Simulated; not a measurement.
NH3···CH3NO (SMILES N.NC=O)

Input file:

```
crystal:
  periodic: [false, false, false]
  atoms:
    - {symbol: N, position_ang: [-0.014402, 0.076304, -1.943512]}
    - {symbol: H, position_ang: [0.914097, -0.223928, -2.216131]}
    - {symbol: H, position_ang: [-0.670792, -0.405052, -2.546777]}
    - {symbol: H, position_ang: [-0.083670, 1.064052, -2.158269]}
    - {symbol: N, position_ang: [-0.446965, -0.400498, 1.029603]}
    - {symbol: C, position_ang: [0.368957, 0.208393, 1.906526]}
    - {symbol: O, position_ang: [0.317692, 0.107960, 3.111904]}
    - {symbol: H, position_ang: [-1.171451, -0.998366, 1.390678]}
    - {symbol: H, position_ang: [-0.340318, -0.268479, 0.025390]}
    - {symbol: H, position_ang: [1.127051, 0.839515, 1.400688]}
basis:
  gaussian: {orbitals: "def2-TZVPPD.json"}
hamiltonian: {xc: pbe0, dispersion: d4}
output: {orbitals: {seedname: orbitals}}
```

Command:

```sh
dft run in.yaml --threads 4 --pin off --events-out ev --progress --plain --max-ram 9574MiB
```

Geometry: PBE0-D4/def2-TZVP.

Theory: RKS PBE0-D4/def2-TZVPPD.

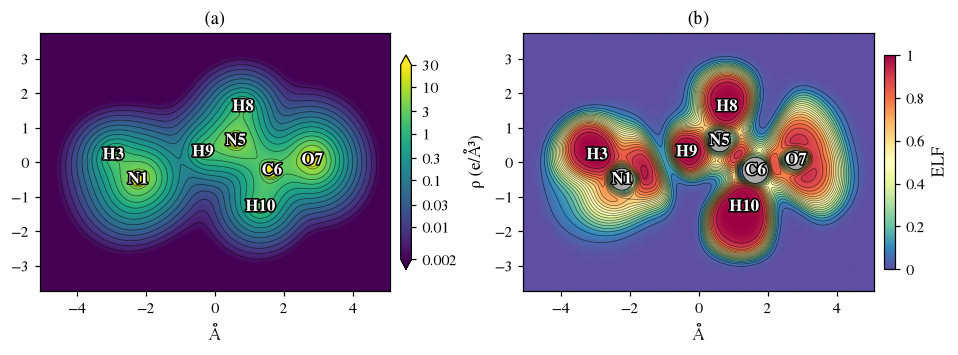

Figure 1. (a) total electron density; (b) electron localisation function on the plane of atoms H8, N5 and H9. Grey discs cover the atomic cores in the ELF map.

**Interpret the plot.**

- Atoms in the plane: N, H, C and O.
- N1···H9 (2.03 Å): the density falls to about 0.18 e/Å³ on the way; the ELF dips to about 0.15 between them; a closed-shell contact with the geometry of a hydrogen bond.
- C–O (1.21 Å): the density is about 3.4 e/Å³ at the midpoint; the ELF peaks at about 0.85 between the atoms (a multiple bond).
- C–N (1.34 Å): ρ at the midpoint is about 2.5 e/Å³; the ELF peaks at about 0.90 between the atoms; a covalent bond.
- N–H (1.01 Å): ρ is about 3 e/Å³ halfway; the ELF climbs to about 1 towards the hydrogen, as it does in any bond to H (an ordinary covalent bond to hydrogen).
- C–H (1.11 Å): ρ at the midpoint is about 2 e/Å³; the ELF climbs to about 1 towards the hydrogen (an ordinary covalent bond to hydrogen).
- The ELF also peaks beside O7, away from the bonds: lone-pair regions.

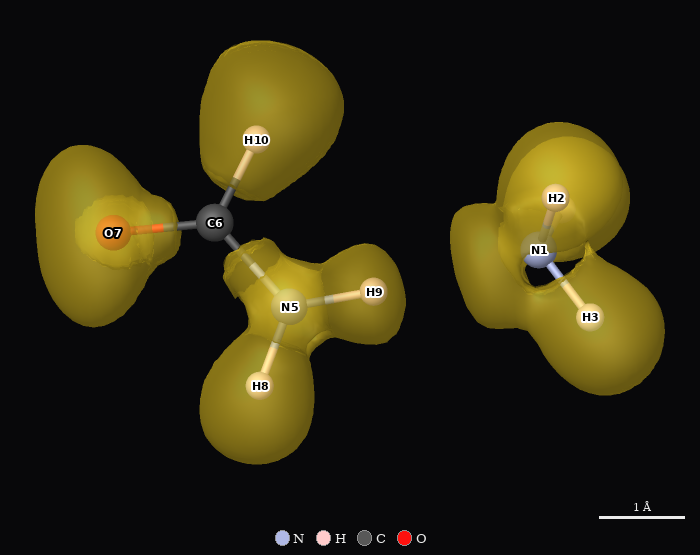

Figure 2. Isosurface of the electron localisation function at 0.75 (yellow), seen across its widest extent. Only the valence region is drawn (cores and ρ < 0.01 e/Å³ removed).

**Identify the bonds, lone pairs and shells in this picture.**

The ELF exceeds this value in one region around a hydrogen nucleus, one region on O in which the atom's valence shell and bonds are merged and two joined regions spread over several atoms (H, N), in which their bonds and any lone pairs are merged.

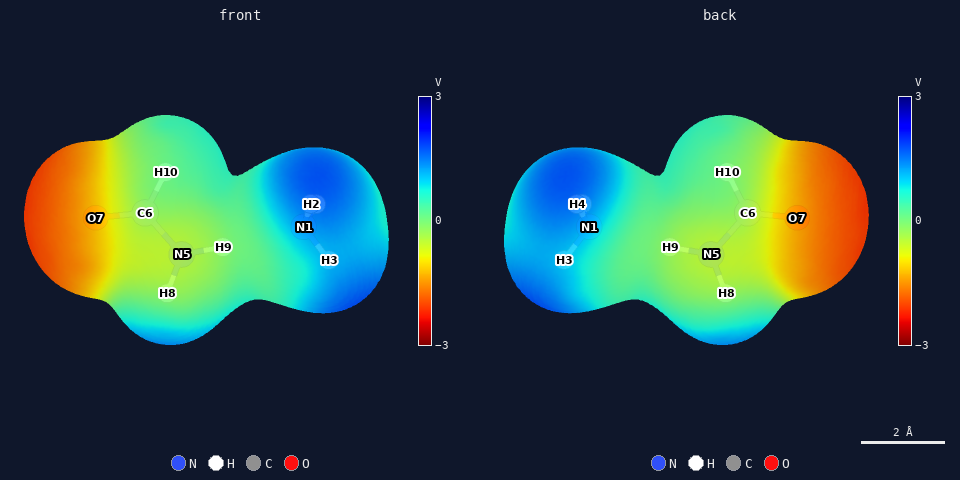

Figure 3. The electrostatic potential painted on the density surface at 0.001 e/bohr³, seen from the front and from behind; red is negative and blue positive.

**Which sites attract a positive test charge, and which a negative one?**

A positive charge is drawn to the negative regions and a negative charge to the positive ones. The most negative region (about −2.1 V, or −48 kcal/mol for a unit charge) lies over O7, the most positive (about +1.8 V, or +42 kcal/mol for a unit charge) over H2, H3 and H4. O7 is a likely acceptor of a hydrogen bond.

Cost: the PBE0-D4/def2-TZVPPD run behind this (10 atoms in its input) took 1.2 s of wall time on 4 threads of Intel Xeon 6975P-C. The host was shared, so the time is rough. The program was a development build.
